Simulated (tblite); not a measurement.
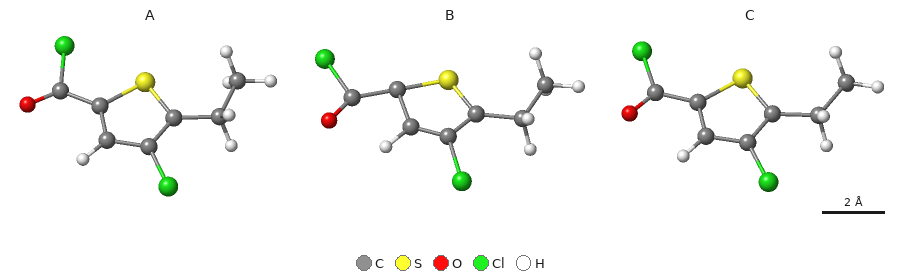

3 geometries from one relaxation of C$_{7}$H$_{6}$Cl$_{2}$OS, in shuffled order. The picture is a ball-and-stick view, seen at a tilt.

These are results of GFN2-xTB geometry optimisation, gas phase (tblite), not measurements. 

**Order the frames from highest to lowest energy.**

B, C, A. They are steps 0, 11, 67, at +4.791 eV, +0.370 eV relative to the last. The energy falls by 4.791 eV in 67 geometry steps. A Cl atom moves most after the best rigid fit: 1.37 Å. Largest moves by element: Cl 1.37 Å, O 0.69 Å, C 0.65 Å, H 0.61 Å, S 0.14 Å. Near-neighbour distances that change, for instance: Cl–S 4.152 → 3.034 Å, C–S 2.201 → 2.581 Å, C–S 2.225 → 2.556 Å, C–C 1.557 → 1.379 Å. Among the angles between lasting bonds that change: S–C–C 179.0° → 122.5°, C–C–C 95.1° → 125.9°, S–C–C 84.8° → 111.6°. Cost: 2.7 s on 1 thread of Intel(R) Xeon(R) Platinum 8259CL CPU @ 2.50GHz, on a shared host.
